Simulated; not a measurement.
## Geometry relaxation of FeB$_{2}$ (part 1 of 2)

The run: geometry relaxation of FeB$_{2}$ (P1, 6 atoms in the cell). Method and program: DFT PBE, scalar-relativistic, plane waves, PAW.

The structure was made by swapping elements on the sites of another compound; it need not be a known phase. The run did not end well. It belongs to a series of runs on one base structure; here: cubic Laves (C15) type (Fd-3m, No. 227); cell x1, atoms moved at random (sigma 0.15 Å) and cell strained at random (1.5 %), then relaxed without symmetry.

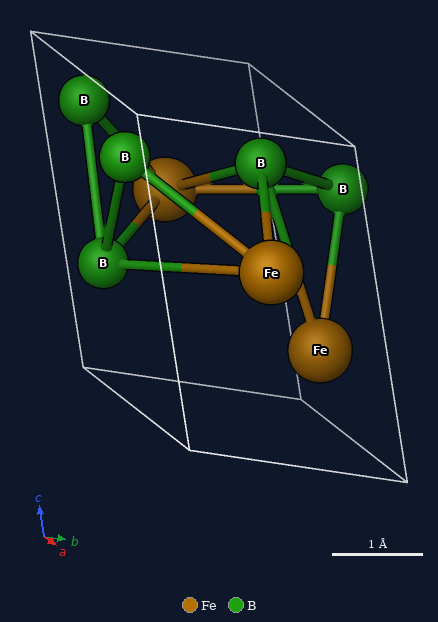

**Figure 1.** The starting structure (ball-and-stick view of the cell of the calculation, set on other vectors, seen slightly off an axis).

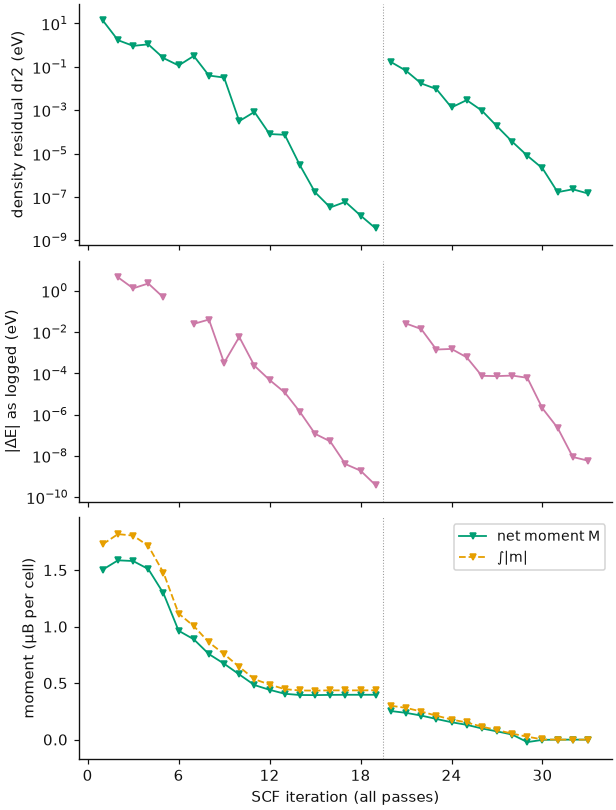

**Figure 2.** Convergence of the self-consistent field: density residual dr2, size of the energy change and magnetic moment against the SCF iteration. The dotted lines part the SCF passes of the relaxation: geometry steps, rejected trials and re-solves on a re-selected basis. The passes take 19 and 14 iterations. The net moment goes from 1.5 to 0.0 μB per cell, and ∫|m| falls to zero.

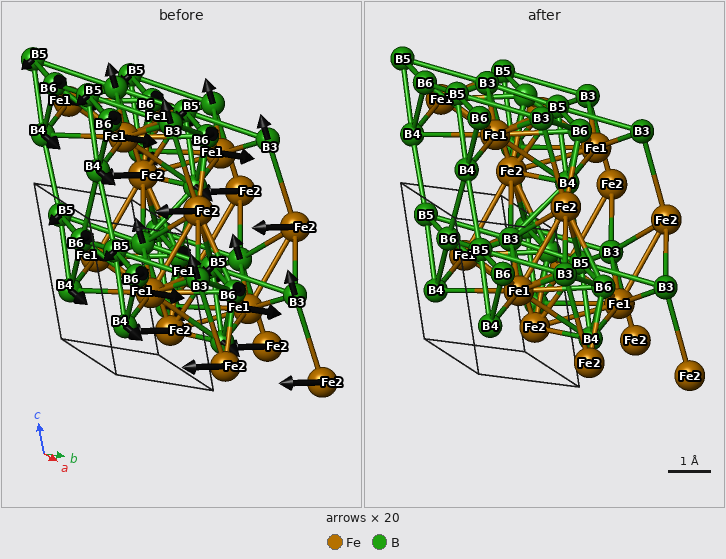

**Figure 3.** Before (left) and after (right) the relaxation, at one scale (ball-and-stick view of the cell of the calculation, set on other vectors, repeated 2 × 2 × 2, seen slightly off an axis). The black arrows give the displacements (without the part carried along by the change of the cell), magnified 20 times. The run was cut off at its time limit before the relaxation converged, so the last structure is only a point on the way. The largest move relative to the cell is that of Fe2, 0.056 Å. By element the largest moves are Fe 0.056 Å, B 0.033 Å. The drawn cell changes as follows: a 3.797 → 3.768 Å (−0.8 %), b 3.820 → 3.869 Å (+1.3 %), c 3.907 → 3.906 Å (0.0 %), α 91.5° → 89.7°, β 118.7° → 118.2°, γ 118.3° → 117.9°; the volume changes by +3.1 %. Among the contacts that change: Fe1–Fe2 2.032 → 2.214 Å, B3–B4 1.874 → 1.944 Å, Fe1–B4 2.196 → 2.261 Å, Fe2–B6 1.929 → 1.990 Å. The space group stays P1 (No. 1). After 1 geometry step the energy has fallen by 1.067 eV per cell of the calculation. The largest force component goes from 4.6 to 2.3 eV/Å. The pressure goes from 31.47 to 12.14 GPa. (Atoms are counted from 1 in the order of the input.)

The input and output of the run follow.

The input
```yaml
crystal:
  lattice:
    - [-0.0393632245, 2.8217370994, 2.7461022333]
    - [2.7356982181, 0.0410973307, 2.6656416781]
    - [2.7575957415, 2.7631740676, 0.0191998073]
  atoms:
    - { symbol: Fe, position: [0.4123298998, 0.5467116407, 0.54439243], spin: 0.95 }
    - { symbol: Fe, position: [0.720878416, 0.7233341526, 0.6886825899], spin: 0.95 }
    - { symbol: B, position: [0.1434154388, 0.1066272719, 0.0985019539] }
    - { symbol: B, position: [0.6336717853, 0.1102622296, 0.1711460969] }
    - { symbol: B, position: [0.1404576693, 0.1222352553, 0.635380633] }
    - { symbol: B, position: [0.1992467909, 0.64082945, 0.1118962963] }
basis:
  ecutwfc: 420
kpoints:
  mp_grid: { grid: [8, 8, 8] }
hamiltonian:
  xc: pbe
scf:
  occupations: { method: gaussian, width: 0.1 }
output:
  forces: true
  stress: true
  eigenvalues: true
  populations: true
magnetization:
  spin_polarized: true
relax:
  adjacent_minimum: "off"
  f_tol: 0.015
  max_steps: 120
  cell: { stress_tol: 0.15 }
```

Launched with:
```bash
dft run input.yaml --threads 1 --pin off --max-ram 2560MiB --backend cpu --events-out ev --progress --plain --runs-dir out
```

Log
```
Engine: dft, aarch64-unknown-linux-gnu
Pseudopotentials: kind: paw
Pseudopotential: Fe, paw, valence charge 16, recommended cutoff 420 eV (normal), Fe.paw
Pseudopotential: B, paw, valence charge 3, recommended cutoff 420 eV (normal), B.paw
Functional definition: PBE
  parameter kappa = 0.804
  parameter beta = 0.06672455060314922
  exchange = pbe_x(kappa = kappa, mu = beta*pi^2/3)
  correlation = pbe_c(beta = beta)
Crystal: 6 atoms, lattice volume = 41.331 Å³
Basis set: ecut = 420 eV, 823 PW (Γ), exchange–correlation on 54×54×54 points (8 copies of the dense FFT grid, shifted against one another)
Bands: 29, of which v1, the nominal top of the filled ones, is band 22 counted from 1 (21 counted from 0)
Symmetry: 1 space group operations
Space group: P1 (ITA 1), of the structure as read, at distance tolerance 3.5e-5 Å
Magnetic group: BNS 1.1 (UNI 1), of the structure as read, at distance tolerance 3.5e-5 Å
k-points: 260 of 512 (time reversal used)
Non-local potential: Fe, projectors of the file, l = 0: 3, l = 1: 2, l = 2: 3, l = 3: 1
Non-local potential: B, projectors of the file, l = 0: 2, l = 1: 2, l = 2: 1
PAW form: soft (Blöchl's): semilocal exchange-correlation on the pseudo side does not see the compensation charge
PAW one-centre angular grid: Fe, 590 points (default); XC on 64 Gauss nodes
PAW one-centre angular grid: B, 110 points (default); XC on 64 Gauss nodes
Initial density: superposition of atomic densities (chi_scale 0.1, normalization cell)
Starting moments: Σ|m| = 1.9 μB on 2 of 6 sites
Initial wavefunctions: pseudopotential atomic-orbital guess
Functional: x = pbe(κ = 0.804, μ = 0.2195149727645171), c = pbe(β = 0.06672455060314922)
SCF iter   1: F=—  HF=-9582.210868 eV  |F-HF|=—  |Δ(HF+E_count)|=         —  Δρ=9.43e-2 (↑9.43e-2 ↓8.93e-2)  dr2=1.35e1  dr2_m=3.62e-2  M=1.505 μB ∫|m|=1.730 μB  β_m=0.30  ethr=3.10e-3  ⟨swp⟩=5.7  Hψ=62748  notcnv=0
Mixer restart at iter 1: flushing history
preconditioner: auto → Kerker (q_TF=auto, 2.757 Å⁻¹)  [metal: Δε(μ)=0.001 eV  Ē_g=9.007 eV  σ=0.100 eV  W_gap=0.01  n_scr=14 (ndim 8)  ℏωp=30.6 eV  f_vac=0.000  D(μ)=3.21/eV (n_scr^D=32)]
spin=Collinear: Kerker preconditioning applied to the charge; magnetization (m = ρ↑ − ρ↓) channel mixes plain (no charge-response kernel on spin).
SCF iter   2: F=—  HF=-9577.660106 eV  |F-HF|=—  |Δ(HF+E_count)|=    4.55e0  Δρ=2.86e-2 (↑2.60e-2 ↓2.86e-2)  dr2=1.67e0  dr2_m=2.66e-2  M=1.587 μB ∫|m|=1.819 μB  β_m=0.34  ethr=3.10e-3  ⟨swp⟩=3.0  Hψ=35191  notcnv=0  defer=684
SCF iter   3: F=—  HF=-9578.991256 eV  |F-HF|=—  |Δ(HF+E_count)|=    1.33e0  Δρ=2.17e-2 (↑2.17e-2 ↓1.99e-2)  dr2=9.12e-1  dr2_m=1.32e-2  M=1.581 μB ∫|m|=1.806 μB  β_m=0.67  ethr=3.10e-3  ⟨swp⟩=2.0  Hψ=21790  notcnv=0  defer=689
SCF iter   4: F=—  HF=-9581.269011 eV  |F-HF|=—  |Δ(HF+E_count)|=    2.28e0  Δρ=2.49e-2 (↑2.37e-2 ↓2.49e-2)  dr2=1.07e0  dr2_m=3.17e-3  M=1.510 μB ∫|m|=1.715 μB  β_m=0.83  ethr=2.07e-3  ⟨swp⟩=2.6  Hψ=23287  notcnv=0  defer=689
SCF iter   5: F=—  HF=-9581.749317 eV  |F-HF|=—  |Δ(HF+E_count)|=   4.80e-1  Δρ=1.89e-2 (↑1.89e-2 ↓9.65e-3)  dr2=2.50e-1  dr2_m=9.87e-3  M=1.295 μB ∫|m|=1.478 μB  β_m=0.92  ethr=2.07e-3  ⟨swp⟩=3.3  Hψ=32153  notcnv=0  defer=706
SCF iter   6: F=—  HF=-9581.753782 eV  |F-HF|=—  |Δ(HF+E_count)|=         —  Δρ=2.45e-2 (↑2.45e-2 ↓1.41e-2)  dr2=1.14e-1  dr2_m=1.16e-1  M=0.964 μB ∫|m|=1.116 μB  β_m=0.92  ethr=5.68e-4  ⟨swp⟩=2.2  Hψ=24123  notcnv=0  defer=700
Mixer restart at iter 6: flushing history
SCF iter   7: F=—  HF=-9581.778935 eV  |F-HF|=—  |Δ(HF+E_count)|=   2.52e-2  Δρ=1.89e-2 (↑1.68e-2 ↓1.89e-2)  dr2=3.13e-1  dr2_m=1.74e-2  M=0.888 μB ∫|m|=1.005 μB  β_m=0.81  ethr=2.60e-4  ⟨swp⟩=3.0  Hψ=31863  notcnv=0  defer=700
SCF iter   8: F=—  HF=-9581.737987 eV  |F-HF|=—  |Δ(HF+E_count)|=   4.09e-2  Δρ=1.17e-2 (↑1.17e-2 ↓8.09e-3)  dr2=3.92e-2  dr2_m=2.57e-2  M=0.757 μB ∫|m|=0.861 μB  β_m=0.87  ethr=2.60e-4  ⟨swp⟩=3.0  Hψ=35272  notcnv=0  defer=694
SCF iter   9: F=—  HF=-9581.738315 eV  |F-HF|=—  |Δ(HF+E_count)|=   3.28e-4  Δρ=1.16e-2 (↑1.16e-2 ↓2.38e-3)  dr2=3.17e-2  dr2_m=1.58e-2  M=0.672 μB ∫|m|=0.757 μB  β_m=0.65  ethr=8.92e-5  ⟨swp⟩=2.6  Hψ=26429  notcnv=0  defer=694
SCF iter  10: F=—  HF=-9581.732453 eV  |F-HF|=—  |Δ(HF+E_count)|=   5.86e-3  Δρ=3.46e-3 (↑3.46e-3 ↓2.40e-3)  dr2=3.12e-4  dr2_m=3.20e-3  M=0.577 μB ∫|m|=0.644 μB  β_m=0.80  ethr=7.21e-5  ⟨swp⟩=2.3  Hψ=23283  notcnv=0  defer=693
SCF iter  11: F=—  HF=-9581.732689 eV  |F-HF|=—  |Δ(HF+E_count)|=   2.36e-4  Δρ=1.88e-3 (↑1.88e-3 ↓7.07e-4)  dr2=8.31e-4  dr2_m=5.27e-4  M=0.483 μB ∫|m|=0.535 μB  β_m=0.90  ethr=7.10e-7  ⟨swp⟩=2.0  Hψ=26809  notcnv=0  defer=693
SCF iter  12: F=—  HF=-9581.732737 eV  |F-HF|=—  |Δ(HF+E_count)|=   4.83e-5  Δρ=6.52e-4 (↑6.52e-4 ↓4.15e-4)  dr2=7.95e-5  dr2_m=8.98e-5  M=0.441 μB ∫|m|=0.487 μB  β_m=0.95  ethr=7.10e-7  ⟨swp⟩=2.3  Hψ=25172  notcnv=0  defer=693
SCF iter  13: F=—  HF=-9581.732749 eV  |F-HF|=—  |Δ(HF+E_count)|=   1.20e-5  Δρ=2.65e-4 (↑2.28e-4 ↓2.65e-4)  dr2=7.35e-5  dr2_m=2.49e-6  M=0.406 μB ∫|m|=0.447 μB  β_m=0.98  ethr=1.81e-7  ⟨swp⟩=2.2  Hψ=24883  notcnv=0  defer=689
SCF iter  14: F=—  HF=-9581.732748 eV  |F-HF|=—  |Δ(HF+E_count)|=   1.38e-6  Δρ=5.42e-5 (↑5.42e-5 ↓4.68e-5)  dr2=2.92e-6  dr2_m=2.70e-7  M=0.395 μB ∫|m|=0.435 μB  β_m=0.99  ethr=1.67e-7  ⟨swp⟩=1.8  Hψ=18428  notcnv=0  defer=688
SCF iter  15: F=—  HF=-9581.732748 eV  |F-HF|=—  |Δ(HF+E_count)|=   1.19e-7  Δρ=1.91e-5 (↑1.91e-5 ↓1.63e-5)  dr2=1.66e-7  dr2_m=8.29e-8  M=0.394 μB ∫|m|=0.434 μB  β_m=0.99  ethr=6.63e-9  ⟨swp⟩=2.2  Hψ=20655  notcnv=0  defer=688
SCF iter  16: F=—  HF=-9581.732748 eV  |F-HF|=—  |Δ(HF+E_count)|=   5.11e-8  Δρ=9.37e-6 (↑7.91e-6 ↓9.37e-6)  dr2=3.32e-8  dr2_m=1.96e-8  M=0.396 μB ∫|m|=0.436 μB  β_m=1.00  ethr=3.78e-10  ⟨swp⟩=2.4  Hψ=25233  notcnv=0  defer=688
SCF iter  17: F=—  HF=-9581.732748 eV  |F-HF|=—  |Δ(HF+E_count)|=   4.08e-9  Δρ=6.92e-6 (↑6.55e-6 ↓6.92e-6)  dr2=5.98e-8  dr2_m=2.52e-10  M=0.397 μB ∫|m|=0.436 μB  β_m=0.86  ethr=7.54e-11  ⟨swp⟩=2.0  Hψ=26635  notcnv=0  defer=688
SCF iter  18: F=—  HF=-9581.732748 eV  |F-HF|=—  |Δ(HF+E_count)|=   1.95e-9  Δρ=3.25e-6 (↑3.23e-6 ↓3.25e-6)  dr2=1.41e-8  dr2_m=1.74e-10  M=0.397 μB ∫|m|=0.436 μB  β_m=0.93  ethr=7.54e-11  ⟨swp⟩=2.0  Hψ=16893  notcnv=0  defer=688
SCF iter  19: F=-9581.732748 eV  HF=-9581.732748 eV  |F-HF|=3.57e-9  |Δ(HF+E_count)|=  3.82e-10  Δρ=1.49e-6 (↑1.49e-6 ↓1.48e-6)  dr2=3.58e-9  dr2_m=1.90e-11  M=0.397 μB ∫|m|=0.437 μB  ethr=3.22e-11  ⟨swp⟩=8.1  Hψ=54273  notcnv=0
SCF 1 converged in 19 iterations: F = -9581.732748 eV  dr2 = 3.58e-9
  greatest PAW one-centre occupation: 1.001 electrons in one spin orbital (limit 2), on the Fe atom at site 1 (counted from 0), in its partial waves of l = 1
relax step   1: F+E_penalty+E_count = -9581.73274794 eV  Δ(F+E_penalty+E_count) = +0.000e0 eV  max|allowed force component| = 4.556e0 eV/Å  Δτ_max = 0.0000 Å  P = +31.466 GPa  Ω = 41.331 Å³  (19 SCF iters, dr2 threshold 1.00e-7 eV, accepted)
Crystal: 6 atoms, lattice volume = 42.594 Å³
Basis set: ecut = 420 eV, 839 PW (Γ), exchange–correlation on 54×54×54 points (8 copies of the dense FFT grid, shifted against one another)
Initial density: handed on by an earlier stage of this run
Starting moments: Σ|m| = 1.9 μB on 2 of 6 sites; this step starts from the density that it was given
Initial wavefunctions: those handed on with the density
iter 1 solved again at ethr=3.71e-4 eV; its pass at ethr=3.10e-3 eV (dr2=1.63e-1 eV) is discarded
```

Run time: the PBE cell relaxation behind this (6 atoms in its input) was stopped at its time limit after 5.9 min of wall time on one thread of Arm Neoverse V1, with a peak memory of 0.8 GiB. The host was shared, so the time is rough. The program was a development build.
